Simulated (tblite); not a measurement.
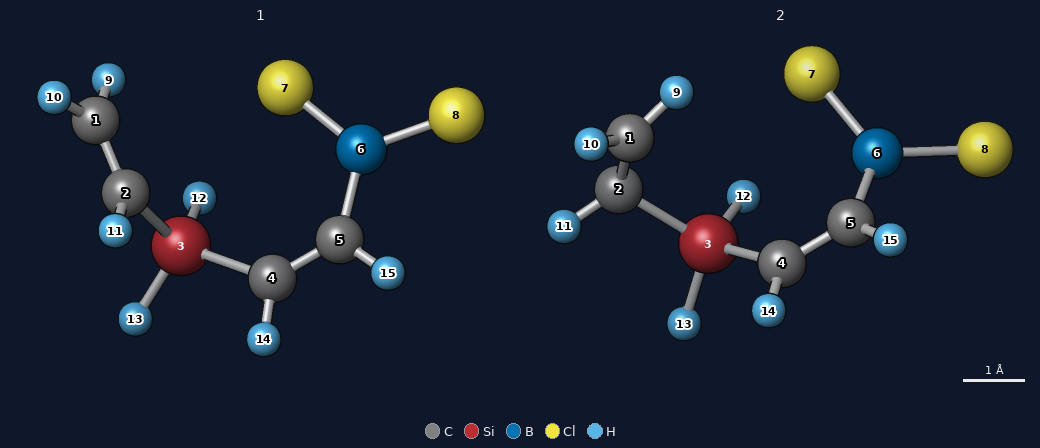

Two geometries of C$_{4}$H$_{7}$BCl$_{2}$Si (charge +1, multiplicity 2), drawn at one scale. One is the start of a relaxation, the other its converged end. Style: ball-and-stick. Shown at a tilt.

Method: GFN2-xTB geometry optimisation, gas phase (tblite 0.8.0). 

Which of the two is the end point?

Answer. Structure 1 is the relaxed one. The atom that moves furthest after the best rigid fit is H11 (2.01 Å). By element the largest moves are H 2.01 Å, Cl 1.16 Å, C 0.93 Å, B 0.44 Å, Si 0.15 Å. Near-neighbour distances that change, for instance: C1–C2 1.486 → 1.314 Å, B6–Cl8 1.837 → 1.696 Å, Si3–Cl7 3.315 → 3.196 Å, Si3–C4 1.821 → 1.933 Å. Among the angles between lasting bonds that change: C2–Si3–C4 114.9° → 95.4°, C2–Si3–H12 106.9° → 117.5°, C1–C2–H11 112.8° → 122.5°. Among other motions, groups turn about C5–B6 by about 30°, Si3–C4 by about 20°. The energy falls by 159.3 kJ/mol in 175 geometry steps. Cost: 1.5 s on 1 thread of Arm Neoverse V2, with other jobs on the host.
